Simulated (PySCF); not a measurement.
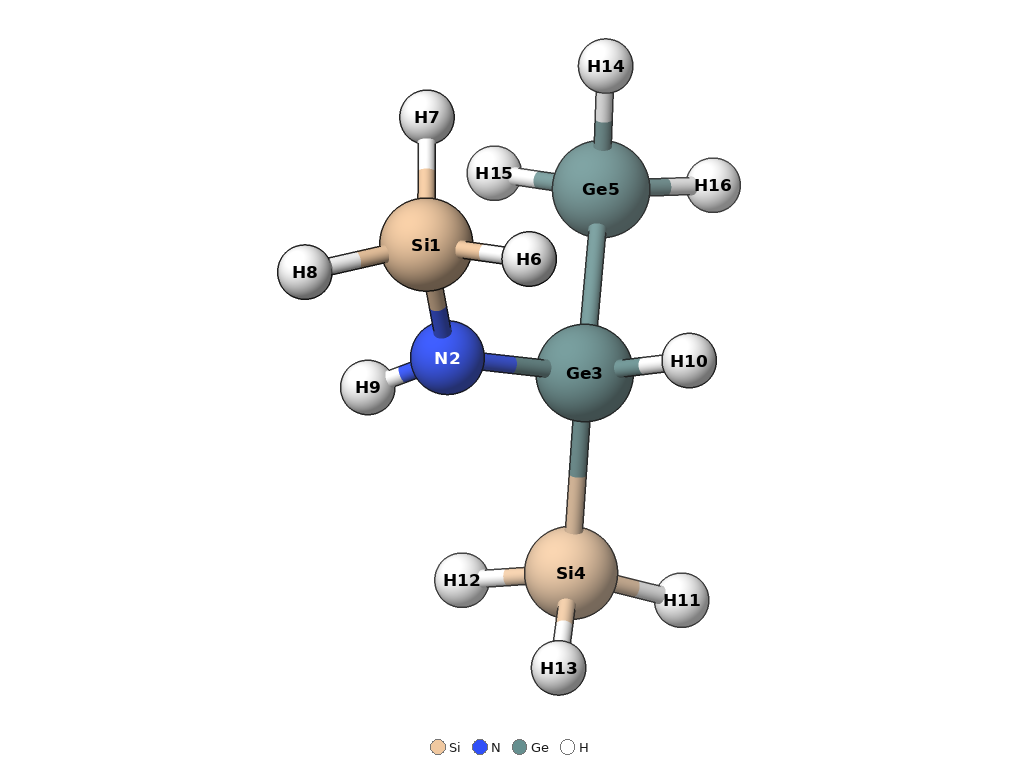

Computed geometry: GFN2-xTB optimisation. No frequency run is at hand to confirm it as a minimum. Properties computed with B3LYP/pcJ-1 (pcSseg-1 on Ge) indirect spin-spin coupling, non-relativistic, gas phase (PySCF 2.14.0). Isotopes: 1H, 15N, 29Si.

Give the spin–spin coupling constants of these pairs, with the number of bonds between them: Si1/H8, Si1/H7, Si4/H11, N2/H6, N2/Si4, Si1/H10, Si4/H15, Si4/H9.

```tsv
pair	bonds apart	J (Hz)
Si1, H8	1	−218.4
Si1, H7	1	−212.6
Si4, H11	1	−208.0
N2, H6	2	−8.3
N2, Si4	2	2.9
Si1, H10	3	−1.6
Si4, H15	3	1.3
Si4, H9	3	−1.1
```

The geometry is semi-empirical. Around Ge, Si such bond lengths and angles can be off by a tenth of an ångström or more and by several degrees, and values that hang on the shape move with them.

Cost: the PySCF run behind this (16 atoms in its input) took 5 min (wall time) on one thread of Arm Neoverse N1, with a peak memory of 1.3 GiB. The host was shared with other jobs.
